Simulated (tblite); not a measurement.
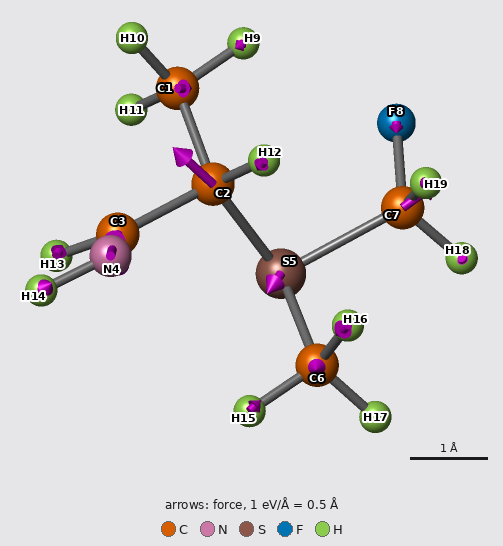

Starting geometry of C$_{5}$H$_{11}$FNS (charge +1) with the computed forces as purple arrows. The picture is a ball-and-stick view, seen at a tilt.

These are results of tblite, GFN2-xTB geometry optimisation, gas phase, not measurements. 

Question: Is this structure relaxed? If not, where do the atoms go?

Answer: It isn't relaxed: the largest force vector, on N4, is 2.64 eV/Å. The final displacements have little in common with the starting forces (cosine between the two patterns 0.21). The energy falls by 48.2 kJ/mol in 166 geometry steps. H13 moves most after the best rigid fit: 1.71 Å. By element the largest moves are H 1.71 Å, N 1.68 Å, F 0.73 Å, C 0.40 Å, S 0.39 Å. Some distances before and after: N4–S5 3.675 → 2.453 Å, S5–C7 1.799 → 1.861 Å, C2–S5 1.820 → 1.871 Å, C3–N4 1.291 → 1.253 Å. Among the angles between lasting bonds that change: C3–C2–S5 110.5° → 100.4°, C3–N4–H14 109.8° → 119.0°, C2–C3–N4 121.8° → 114.4°. Among other motions, groups turn about C2–C3 by about 110°.

The GFN2-xTB geometry optimisation behind this (19 atoms in its input) took 2.2 s of wall time on one thread of Intel Xeon Platinum 8259CL, with a peak memory of 0.18 GiB. The host was shared, so the time is rough.
